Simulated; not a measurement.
The Pu⁸⁰⁺ ion; electrons: [Ne] 3s2 3p2 (3p1/2: 2). Theory: Dirac Kohn-Sham, PBE, spin-unpolarised, spherical densities, finite nucleus (computed with the in-house radial solver).

Wanted: the large and small radial components of the 2p3/2 spinor.

The spinor has κ = −2: the large component has l = 1 and 0 radial nodes, the small one has l = 2. The small component carries 2.7 % of the norm; ⟨r⟩ = 0.0538 bohr and the eigenvalue is −25.36 keV.

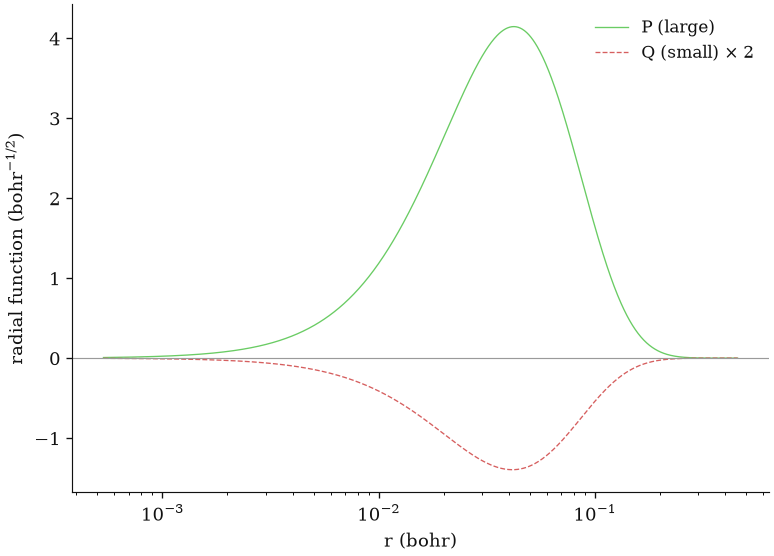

Run time: the run behind this took 0.06 s of wall time on one thread (processor not recorded).
